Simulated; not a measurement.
# InP monolayer under uniaxial strain along the armchair direction, normal to a, with the width clamped

Aim: how do the optical modes of InP monolayer shift and split under this strain?

Main program and level: unnamed code; DFT PBE, scalar-relativistic, plane waves, PAW; PAW set soft_1.

### 1. Set-up

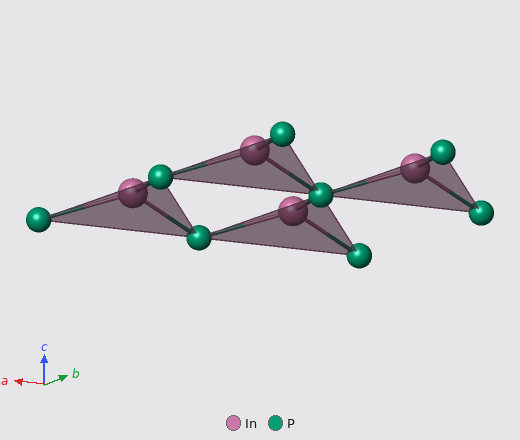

Start, viewed from a free direction; indium pink, phosphorus teal. 2×2×1 cells are drawn. Some periodic images of atoms are drawn too.

The cell holds 2 atoms: 1 In and 1 P. Its edges and angles: a = 4.250 Å, b = 4.250 Å, c = 24.800 Å, α = 90.0°, β = 90.0°, γ = 120.0°. Vacuum lies along c. The height across the vacuum is the one that the program set for its solve, not the one typed.

### 2. Bringing the structure to rest

Harmonic phonons are second derivatives at a point where the forces vanish, and they are wanted at zero stress, so atoms and cell are relaxed first. The program lengthens the typed cell of 20.0 Å along the normal to 24.8 Å, as its cut-off of the electrostatics needs, and moves no atom.

File input.yaml:

```yaml
crystal:
  lattice:
    - [4.25, 0.0, 0.0]
    - [-2.125, 3.68061, 0.0]
    - [0.0, 0.0, 20.0]
  atoms:
    - { symbol: In, position: [0.333333, 0.666667, 0.5125] }
    - { symbol: P, position: [0.666667, 0.333333, 0.4875] }
  periodic: [true, true, false]
kpoints:
  mp_grid: { grid: [9, 9, 1] }
hamiltonian:
  xc: pbe
  pseudopotentials: { kind: paw, paw: { folder: soft_1 } }
scf:
  occupations: { method: gaussian, width: 0.02 }
output:
  forces: true
  stress: true
  eigenvalues: true
  write_density: true
  write_potential: true
  elf: true
  volumetric_format: npy
relax:
  adjacent_minimum: "off"
  f_tol: 0.005
  max_steps: 80
  cell: { stress_2d_tol: 0.02 }
```

Command:

```
$ dft run input.yaml --threads 4 --pin off --max-ram 16384MiB --backend cpu --events-out ev --progress --plain --runs-dir out
```

Numbers of over 12 decimals in the logs are rounded to 6 here.

Log:

```text
Warning: crystal.periodic: the lattice vector that does not repeat stood 0.000° off the slab's normal, 20.000 Å along it as the deck builds it. The run solves the slab on a vector along the normal, 24.800 Å long, with every atom where it was (on the deck's vector they left 19.50 Å outside them, and the widest stretch free of ions among them is 0.50 Å). A fractional position that the run reports is one of the run's ce [...]
Warning: the atoms were moved onto the symmetric positions of the space group found under crystal.symmetry.tolerance 1.0e-5 (fractional; no operation is sought that the atoms, as they stand in a round, miss by more than twice it, and no atom is moved by as much as it), and the run uses the moved positions. Before a round's move an operation carried an atom to 4.25e-6 Å from where it should land, the largest such dist [...]
crystal.periodic: the lattice vector that does not repeat stood 0.000° off the slab's normal, 20.000 Å along it as the deck builds it. The run solves the slab on a vector along the normal, 24.800 Å long, with every atom where it was (on the deck's vector they left 19.50 Å outside them, and the widest stretch free of ions among them is 0.50 Å). A fractional position that the run reports is one of the run's cell, which [...]
Engine: dft, aarch64-unknown-linux-gnu
Pseudopotentials: kind: paw
Pseudopotential: In, paw, valence charge 13, recommended cutoff 420 eV (normal), soft_1/In.paw
Pseudopotential: P, paw, valence charge 5, recommended cutoff 420 eV (normal), soft_1/P.paw
Functional definition: PBE
  parameter kappa = 0.804
  parameter beta = 0.066725
  exchange = pbe_x(kappa = kappa, mu = beta*pi^2/3)
  correlation = pbe_c(beta = beta)
Crystal: 2 atoms, lattice volume = 387.936 Å³
Basis set: ecut = 420 eV, 7589 PW (Γ), exchange–correlation on 60×60×360 points (8 copies of the dense FFT grid, shifted against one another)
Bands: 13, of which v1, the nominal top of the filled ones, is band 9 counted from 1 (8 counted from 0)
Symmetry: 6 space group operations
Space group: P3m1 (ITA 156), of the structure as read, at distance tolerance 7.3e-5 Å
k-points: 12 of 81 (time reversal used)
Non-local potential: In, projectors of the file, l = 0: 2, l = 1: 2, l = 2: 2, l = 3: 1
Non-local potential: P, projectors of the file, l = 0: 2, l = 1: 2, l = 2: 1
PAW form: soft (Blöchl's): semilocal exchange-correlation on the pseudo side does not see the compensation charge
PAW one-centre angular grid: In, 590 points (default); XC on 64 Gauss nodes
PAW one-centre angular grid: P, 110 points (default); XC on 64 Gauss nodes
Initial density: superposition of atomic densities (neutral atoms: chi_scale 0, normalization atom)
Initial wavefunctions: pseudopotential atomic-orbital guess
Functional: x = pbe(κ = 0.804, μ = 0.219515), c = pbe(β = 0.066725)
SCF iter   1: F=—  HF=-6353.848962 eV  |F-HF|=—  |Δ(HF+E_count)|=         —  Δρ=1.57e-2  dr2=2.54e0  ethr=3.10e-3  ⟨swp⟩=11.7  Hψ=1604  notcnv=0
preconditioner: auto → none  [insulator: Δε(μ)=1.407 eV  Ē_g=13.606 eV  σ=0.020 eV  W_gap=1.00  n_scr=12 (ndim 8)  ℏωp=8.0 eV  f_vac=0.772  D(μ)=0.00/eV (n_scr^D=0)  ε∞_Penn≈1.3]
SCF iter   2: F=—  HF=-6353.607773 eV  |F-HF|=—  |Δ(HF+E_count)|=   2.41e-1  Δρ=1.11e-2  dr2=2.26e0  ethr=3.10e-3  ⟨swp⟩=4.6  Hψ=528  notcnv=0
SCF iter   3: F=—  HF=-6353.244875 eV  |F-HF|=—  |Δ(HF+E_count)|=   3.63e-1  Δρ=4.86e-3  dr2=2.39e-1  ethr=3.10e-3  ⟨swp⟩=4.8  Hψ=646  notcnv=0
SCF iter   4: F=—  HF=-6353.204011 eV  |F-HF|=—  |Δ(HF+E_count)|=   4.09e-2  Δρ=2.39e-3  dr2=2.10e-2  ethr=1.33e-3  ⟨swp⟩=3.6  Hψ=406  notcnv=0
SCF iter   5: F=—  HF=-6353.202178 eV  |F-HF|=—  |Δ(HF+E_count)|=   1.83e-3  Δρ=3.38e-4  dr2=1.31e-3  ethr=1.17e-4  ⟨swp⟩=4.7  Hψ=401  notcnv=0
SCF iter   6: F=—  HF=-6353.202046 eV  |F-HF|=—  |Δ(HF+E_count)|=   1.32e-4  Δρ=8.58e-5  dr2=3.89e-5  ethr=7.27e-6  ⟨swp⟩=3.2  Hψ=367  notcnv=0
SCF iter   7: F=—  HF=-6353.201997 eV  |F-HF|=—  |Δ(HF+E_count)|=   4.88e-5  Δρ=1.53e-5  dr2=1.10e-6  ethr=2.16e-7  ⟨swp⟩=3.2  Hψ=315  notcnv=0
SCF iter   8: F=—  HF=-6353.201998 eV  |F-HF|=—  |Δ(HF+E_count)|=   8.47e-7  Δρ=4.53e-6  dr2=2.53e-7  ethr=5.56e-10  ⟨swp⟩=20.2  Hψ=1832  notcnv=0
SCF iter   9: F=-6353.201998 eV  HF=-6353.201998 eV  |F-HF|=7.53e-9  |Δ(HF+E_count)|=  6.04e-10  Δρ=1.25e-6  dr2=1.23e-8  ethr=5.56e-10  ⟨swp⟩=13.5  Hψ=1324  notcnv=0
SCF 1 converged in 9 iterations: F = -6353.201998 eV  dr2 = 1.23e-8
  greatest PAW one-centre occupation: 0.982 electrons in one spin orbital (limit 2), on the In atom at site 0 (counted from 0), in its partial waves of l = 2
relax step   1: F+E_penalty+E_count = -6353.20199803 eV  Δ(F+E_penalty+E_count) = +0.000e0 eV  max|allowed force component| = 4.720e-2 eV/Å  Δτ_max = 0.0000 Å  P = -0.494 N/m  Ω = 387.936 Å³  fix = [c, alpha, beta]  reactions: c +0.000 N/m  (9 SCF iters, dr2 threshold 1.00e-7 eV, accepted)
Crystal: 2 atoms, lattice volume = 384.494 Å³
Basis set: ecut = 420 eV, 7481 PW (Γ), exchange–correlation on 60×60×360 points (8 copies of the dense FFT grid, shifted against one another)
Initial density: handed on by an earlier stage of this run
Initial wavefunctions: those handed on with the density
iter 1 solved again at ethr=2.54e-6 eV; its pass at ethr=3.10e-3 eV (dr2=4.57e-4 eV) is discarded
SCF iter   1: F=—  HF=-6353.205307 eV  |F-HF|=—  |Δ(HF+E_count)|=         —  Δρ=2.55e-4  dr2=5.95e-4  ethr=2.54e-6  ⟨swp⟩=3.8  Hψ=1527  notcnv=0
preconditioner: auto → none  [insulator: Δε(μ)=1.007 eV  Ē_g=13.829 eV  σ=0.020 eV  W_gap=1.00  n_scr=12 (ndim 8)  ℏωp=8.0 eV  f_vac=0.791  D(μ)=0.00/eV (n_scr^D=0)  ε∞_Penn≈1.3]
SCF iter   2: F=—  HF=-6353.205207 eV  |F-HF|=—  |Δ(HF+E_count)|=   1.00e-4  Δρ=1.48e-4  dr2=3.56e-4  ethr=2.54e-6  ⟨swp⟩=3.0  Hψ=302  notcnv=0
SCF iter   3: F=—  HF=-6353.205153 eV  |F-HF|=—  |Δ(HF+E_count)|=   5.41e-5  Δρ=6.64e-5  dr2=6.78e-5  ethr=1.98e-6  ⟨swp⟩=3.2  Hψ=286  notcnv=0
SCF iter   4: F=—  HF=-6353.205087 eV  |F-HF|=—  |Δ(HF+E_count)|=   6.62e-5  Δρ=3.16e-5  dr2=3.86e-6  ethr=3.76e-7  ⟨swp⟩=2.8  Hψ=265  notcnv=0
SCF iter   5: F=—  HF=-6353.205088 eV  |F-HF|=—  |Δ(HF+E_count)|=   8.05e-7  Δρ=8.85e-6  dr2=2.15e-7  ethr=2.14e-8  ⟨swp⟩=2.3  Hψ=267  notcnv=0
SCF iter   6: F=-6353.205088 eV  HF=-6353.205088 eV  |F-HF|=3.09e-8  |Δ(HF+E_count)|=   9.79e-8  Δρ=3.37e-6  dr2=4.55e-8  ethr=1.11e-9  ⟨swp⟩=17.5  Hψ=1636  notcnv=0
SCF 2 converged in 6 iterations: F = -6353.205088 eV  dr2 = 4.55e-8
relax step   2: F+E_penalty+E_count = -6353.20508779 eV  Δ(F+E_penalty+E_count) = -3.090e-3 eV  max|allowed force component| = 1.572e-2 eV/Å  Δτ_max = 0.0029 Å  P = -0.161 N/m  Ω = 384.494 Å³  energy of the carried Pulay correction = +5.008e-5 eV  fix = [c, alpha, beta]  reactions: c -0.000 N/m  (6 SCF iters, dr2 threshold 2.00e-7 eV, accepted)
Crystal: 2 atoms, lattice volume = 382.856 Å³
Basis set: ecut = 420 eV, 7445 PW (Γ), exchange–correlation on 60×60×360 points (8 copies of the dense FFT grid, shifted against one another)
iter 1 solved again at ethr=5.87e-7 eV; its pass at ethr=3.10e-3 eV (dr2=1.06e-4 eV) is discarded
SCF iter   1: F=—  HF=-6353.205552 eV  |F-HF|=—  |Δ(HF+E_count)|=         —  Δρ=1.26e-4  dr2=1.42e-4  ethr=5.87e-7  ⟨swp⟩=3.6  Hψ=1507  notcnv=0
preconditioner: auto → none  [insulator: Δε(μ)=1.038 eV  Ē_g=13.846 eV  σ=0.020 eV  W_gap=1.00  n_scr=12 (ndim 8)  ℏωp=8.1 eV  f_vac=0.791  D(μ)=0.00/eV (n_scr^D=0)  ε∞_Penn≈1.3]
SCF iter   2: F=—  HF=-6353.205527 eV  |F-HF|=—  |Δ(HF+E_count)|=   2.42e-5  Δρ=7.18e-5  dr2=8.29e-5  ethr=5.87e-7  ⟨swp⟩=2.8  Hψ=276  notcnv=0
SCF iter   3: F=—  HF=-6353.205519 eV  |F-HF|=—  |Δ(HF+E_count)|=   8.32e-6  Δρ=3.28e-5  dr2=1.63e-5  ethr=4.61e-7  ⟨swp⟩=3.2  Hψ=278  notcnv=0
SCF iter   4: F=—  HF=-6353.205455 eV  |F-HF|=—  |Δ(HF+E_count)|=   6.42e-5  Δρ=1.56e-5  dr2=9.36e-7  ethr=9.05e-8  ⟨swp⟩=2.6  Hψ=249  notcnv=0
SCF iter   5: F=-6353.205455 eV  HF=-6353.205455 eV  |F-HF|=1.78e-8  |Δ(HF+E_count)|=   1.86e-7  Δρ=4.26e-6  dr2=5.06e-8  ethr=3.26e-10  ⟨swp⟩=16.0  Hψ=1969  notcnv=0
SCF 3 converged in 5 iterations: F = -6353.205455 eV  dr2 = 5.06e-8
  Residual-converged pass: ⟨swp⟩=1.1  Hψ=206  notcnv=0  max |occ|·‖R‖ = 6.9e-9 eV (tolerance 1.0e-8 eV)  dr2=5.06e-8  dr2_onsite=8.60e-9  max |Δocc| = 1.5e-302
relax step   3: F+E_penalty+E_count = -6353.20545499 eV  Δ(F+E_penalty+E_count) = -3.672e-4 eV  max|allowed force component| = 3.451e-4 eV/Å  Δτ_max = 0.0015 Å  P = +0.007 N/m  Ω = 382.856 Å³  energy of the carried Pulay correction = +7.407e-5 eV  fix = [c, alpha, beta]  reactions: c +0.000 N/m  (5 SCF iters, dr2 threshold 5.87e-8 eV, accepted)
Initial wavefunctions: pseudopotential atomic-orbital guess (no wavefunctions were taken with the density)
iter 1 solved again at ethr=1.39e-6 eV; its pass at ethr=3.10e-3 eV (dr2=2.50e-4 eV) is discarded
SCF iter   1: F=—  HF=-6353.205438 eV  |F-HF|=—  |Δ(HF+E_count)|=         —  Δρ=7.51e-6  dr2=9.70e-8  ethr=1.39e-6  ⟨swp⟩=4.5  Hψ=2218  notcnv=0
eigensolver tolerance schedule: the retry pair's looser diagonalisation over-reported the residual by 2577.83 of it (diagonalisation noise at an unbounded share of the residual, at the tolerance the schedule requests for it); recorded, not acted on — ethr = c·dr2/N_el stays at c = 1.0e-1
preconditioner: auto → none  [insulator: Δε(μ)=1.038 eV  Ē_g=13.845 eV  σ=0.020 eV  W_gap=1.00  n_scr=12 (ndim 8)  ℏωp=8.1 eV  f_vac=0.791  D(μ)=0.00/eV (n_scr^D=0)  ε∞_Penn≈1.3]
SCF iter   2: F=—  HF=-6353.205383 eV  |F-HF|=—  |Δ(HF+E_count)|=   5.54e-5  Δρ=3.50e-6  dr2=4.69e-8  ethr=5.39e-10  ⟨swp⟩=4.9  Hψ=483  notcnv=0
SCF iter   3: F=—  HF=-6353.205383 eV  |F-HF|=—  |Δ(HF+E_count)|=   4.15e-9  Δρ=1.83e-6  dr2=3.76e-8  ethr=2.60e-10  ⟨swp⟩=3.0  Hψ=291  notcnv=0
SCF iter   4: F=—  HF=-6353.205383 eV  |F-HF|=—  |Δ(HF+E_count)|=   2.90e-9  Δρ=1.05e-6  dr2=8.66e-9  ethr=2.09e-10  ⟨swp⟩=3.3  Hψ=295  notcnv=0
SCF iter   5: F=—  HF=-6353.205383 eV  |F-HF|=—  |Δ(HF+E_count)|=  6.09e-10  Δρ=2.85e-7  dr2=2.54e-10  ethr=4.81e-11  ⟨swp⟩=2.6  Hψ=250  notcnv=0
SCF iter   6: F=—  HF=-6353.205383 eV  |F-HF|=—  |Δ(HF+E_count)|=  1.66e-10  Δρ=8.21e-8  dr2=2.71e-11  ethr=1.41e-12  ⟨swp⟩=3.1  Hψ=315  notcnv=0
SCF iter   7: F=-6353.205383 eV  HF=-6353.205383 eV  |F-HF|=2.09e-11  |Δ(HF+E_count)|=  4.09e-11  Δρ=2.44e-8  dr2=2.20e-12  ethr=1.00e-12  ⟨swp⟩=9.4  Hψ=1203  notcnv=0
SCF 4 converged in 7 iterations: F = -6353.205383 eV  dr2 = 2.20e-12
relax step   4: F+E_penalty+E_count = -6353.20538251 eV  Δ(F+E_penalty+E_count) = +7.248e-5 eV  max|allowed force component| = 2.837e-4 eV/Å  Δτ_max = 0.0000 Å  P = +0.007 N/m  Ω = 382.856 Å³  fix = [c, alpha, beta]  reactions: c +0.000 N/m  stress off target by 6.73e-3 N/m on what of the cell is left free  SCF on the basis re-selected at this cell (its energy is not comparable with the rows above)  (7 SCF iters)
basis re-selected at this cell: Δ(F+E_penalty+E_count) = +7.248e-5 eV, ΔP = -0.000 N/m vs the last step (what re-selecting the basis moved, of the pressure what is left beyond the Pulay correction that the steps carried, after the strain that the cell walked since its last selection, with what the two solves' SCF thresholds leave and, on support functions, any second-order correction that the steps lacked; it is no m [...]
SCF converged after 7 iterations
Free energy (F): -6353.205383 eV
Harris-Foulkes:  -6353.205383 eV  (|F-HF|=2.09e-11)
Internal energy: -6353.205383 eV  (E = F + TS)
E sigma→0 (E₀):  -6353.205383 eV
Fermi energy:    -4.633419 eV
--- Per-component energies (eV) ---
  E_band       = -263.289083
  E_kinetic    = 284.526384
  E_local      = -11790.117996  (includes V_loc(G=0)·N_el)
  E_nonlocal   = 359.445463
  E_hartree    = 5657.779669
  E_xc         = -214.143296
  E_vxc        = -148.012822  (∫ρ·V_xc dr)
  E_paw        = -4767.386685  (= ΣΔE_a)
  E_vpaw       = -284.689614  (= ΣTr[D̂ρ^β])
  E_aug_tail   = 0.000148  (compensation charges beyond the density's cutoff)
  E_ewald      = 4116.690930
  E_smearing   = -0.000000  (= −TS)
  E_closure    = 0.000000  (closes the sum)
  Σ components = -6353.205383   (vs F -6353.205383, Δ=0.00e0)
--- Forces (eV/Å), atoms counted from 1 ---
  atom   1  In     0.00000000     0.00000000     0.00028397
  atom   2  P      0.00000000    -0.00000000    -0.00028351
  max |Σ_I F_I| component: 4.69e-7 eV/Å
--- 2D stress c σ (N/m, compression-positive) ---
        0.006729       0.000000       0.000000
        0.000000       0.006729      -0.000000
        0.000000      -0.000000       0.000000
  P = ½ c Tr σ = 0.0067 N/m
--- Band table (eV; the first three rows and the last of 12) ---
  k-point 0: bands = [... 5 lower, -15.2172, -7.0982, -5.3689, -5.3689, -4.1145, -1.6058, -0.2131, -0.2131]
  k-point 1: bands = [... 5 lower, -15.1140, -7.1757, -6.2154, -5.5681, -3.3007, -1.4916 (-1.4917°), -0.3891, -0.0767]
  k-point 2: bands = [... 5 lower, -14.8177, -8.1479, -6.3764, -5.9952, -2.7391, -1.5255 (-1.5255°), -0.1607, 0.2581]
  k-point 11: bands = [... 5 lower, -13.7102, -10.2958, -8.0075, -5.1526, -3.0057, 0.2346, 0.2670, 1.6205]
  ° read free of the cell's end (the report's vacuum.weakly_bound_levels)
--- Relaxed structure (3 steps of the walk, 3 accepted, 1 SCFs on fresh bases) ---
  F+E_penalty+E_count = -6353.20538251 eV   max|allowed force component| = 2.837e-4 eV/Å   (the final SCF, on the basis selected at the relaxed cell)
  cell:  # Å, volume = 382.8562 Å³
    - [4.222082, 0.0, 0]
    - [-2.111041, 3.656430, 0]
    - [0, 0, 24.8]
  atoms:
    - { symbol: In, position: [0.333333, 0.666667, 0.413126] }
    - { symbol: P, position: [0.666667, 0.333333, 0.393326] }
```

It took 8.9 s on 4 threads of Arm Neoverse V2, shared host; peak memory 0.6 GiB; 33 s of CPU time.

The steps of the relaxation:

```csv
step,energy less that of the first step (eV),largest force component (eV/Å),volume (Å³)
1,0.0000,0.0472,387.94
2,-0.0031,0.0157,384.49
3,-0.0035,0.0003,382.86
4*,-0.0034,0.0003,382.86
```

Relaxation steps marked * repeat the geometry before them on a plane-wave basis chosen anew for their cell, so energy and pressure can jump there.

The run keeps the 6 symmetry operations that it works with, so distortions that break them were not tested.

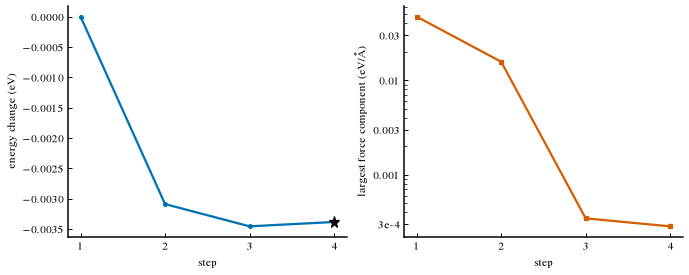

Energy and largest force along the relaxation. Stars mark steps on a basis chosen anew.

```csv
cell as run,before,after,change
a (Å),4.250,4.222,-0.7 %
b (Å),4.250,4.222,-0.7 %
```

Final coordinates:

```cif
data_structure
_symmetry_space_group_name_H-M 'P 1'
_symmetry_Int_Tables_number 1
_cell_length_a 4.2221
_cell_length_b 4.2221
_cell_length_c 24.8000
_cell_angle_alpha 90.000
_cell_angle_beta 90.000
_cell_angle_gamma 120.000
_cell_volume 382.86
loop_
_atom_site_label
_atom_site_type_symbol
_atom_site_fract_x
_atom_site_fract_y
_atom_site_fract_z
_atom_site_occupancy
In1 In 0.33333 0.66667 0.41313 1
P2 P 0.66667 0.33333 0.39333 1
```

This step gave:

| Item | Value |
| --- | --- |
| gap on the k-mesh | 1.038 eV |
| area per atom | 7.719 Å² |

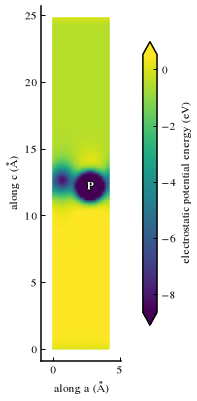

Electrostatic potential energy in the ac plane at fractional y = 0.333, with atoms of P within 0.2 Å of it. With pseudopotentials it is smooth inside the atoms' cores, unlike the true potential.

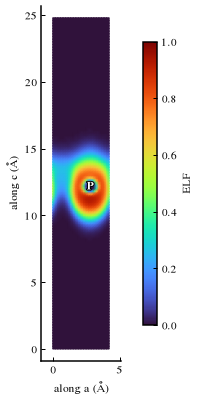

ELF in the ac plane at fractional y = 0.333, with atoms of P within 0.2 Å of it. It is the smooth field of the valence electrons, not physical close to the nuclei.

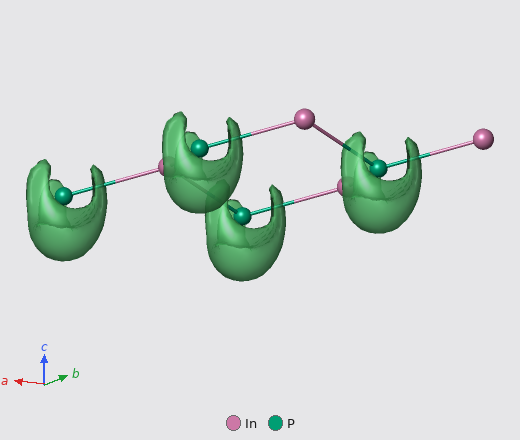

Surface of ELF = 0.84. 2×2×1 cells are drawn.

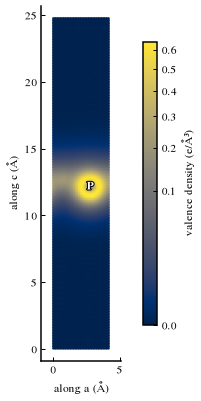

Valence density in the ac plane at fractional y = 0.333, with atoms of P within 0.2 Å of it. It is the smooth field of the valence electrons, not physical close to the nuclei. The colour scale is stretched toward low values.

The cell shrank by 0.7 % in its periodic edges.

### 3. Tight relaxation

Phonons need small forces and stress, so the relaxation is finished with tight tolerances on 9×9×1 k points.

input.yaml, the sections that differ from step 2:

```yaml
crystal:
  lattice:
    - [4.2220820333, 0.0, 0.0]
    - [-2.1110410166, 3.6564302977, 0.0]
    - [0.0, 0.0, 24.8]
  atoms:
    - { symbol: In, position: [0.3333333333, 0.6666666667, 0.4131257197] }
    - { symbol: P, position: [0.6666666667, 0.3333333333, 0.3933258932] }
  periodic: [true, true, false]
scf:
  occupations: { method: fixed }
relax:
  adjacent_minimum: "off"
  f_tol: 0.001
  max_steps: 60
  cell: { stress_2d_tol: 0.002 }
# kpoints, hamiltonian, output: as in step 2
```

Log:

```text
[...]
Crystal: 2 atoms, lattice volume = 382.856 Å³
Basis set: ecut = 420 eV, 7445 PW (Γ), exchange–correlation on 60×60×360 points (8 copies of the dense FFT grid, shifted against one another)
Bands: 13, of which v1, the nominal top of the filled ones, is band 9 counted from 1 (8 counted from 0)
Symmetry: 6 space group operations
[...]
k-points: 12 of 81 (time reversal used)
[...]
° read free of the cell's end (the report's vacuum.weakly_bound_levels)
--- Relaxed structure (3 steps of the walk, 3 accepted, 1 SCFs on fresh bases) ---
[...]
cell:  # Å, volume = 382.9284 Å³
    - [4.222480, -2.8870225575283954e-11, 0]
    - [-2.111240, 3.656775, 0]
    - [0, 0, 24.8]
  atoms:
    - { symbol: In, position: [0.333333, 0.666667, 0.413123] }
    - { symbol: P, position: [0.666667, 0.333333, 0.393329] }
[key lines of the parts left out:]
SCF converged after 10 iterations
Free energy (F): -6353.205383 eV
Fermi energy:    -5.152549 eV
P = ½ c Tr σ = 0.0000 N/m
```

Run time: 9 s. Hardware: 4 threads; peak memory 0.59 GiB; 33 s of CPU time.

Little changed from the start: no atom moved by 0.005 Å and no cell edge by 0.1 %.

This step gave:

```yaml
gap_on_the_k_mesh: 1.036 eV
area_per_atom: 7.72 Å²
```

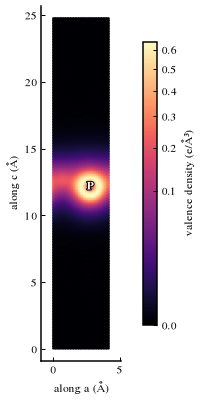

Valence density in the ac plane at fractional y = 0.333, with atoms of P within 0.2 Å of it. It is the smooth field of the valence electrons, not physical close to the nuclei. The colour scale is stretched toward low values.

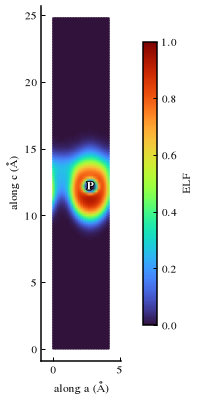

ELF in the ac plane at fractional y = 0.333, with atoms of P within 0.2 Å of it. It is the smooth field of the valence electrons, not physical close to the nuclei.

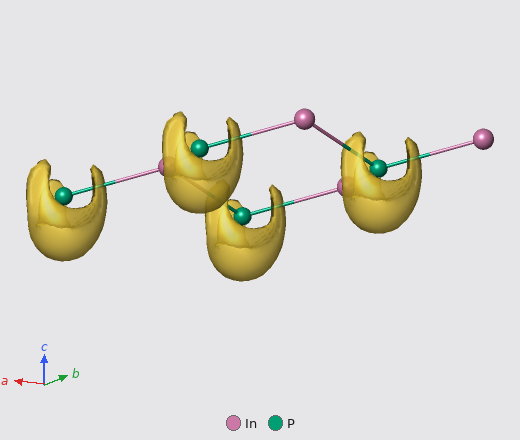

Surface of ELF = 0.84. 2×2×1 cells are drawn.

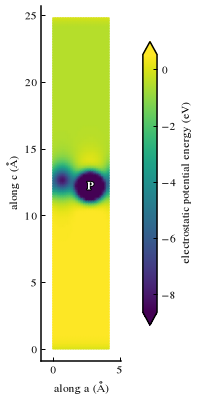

Electrostatic potential energy in the ac plane at fractional y = 0.333, with atoms of P within 0.2 Å of it. With pseudopotentials it is smooth inside the atoms' cores, unlike the true potential.

The largest force component left is 3.5e-4 meV/Å, within the tolerances set.

(Part 1 of 2 ends here.)

[Logs are printed without paths, hosts, clocks, repeated set-up lines and the standing remarks that a program may print on its own settings, such as how far it seeks lower states.]

[Hosts, paths, dates, database ids (printed as entryN), source tags and the programs' standing remarks are cut or masked in the printed files.]
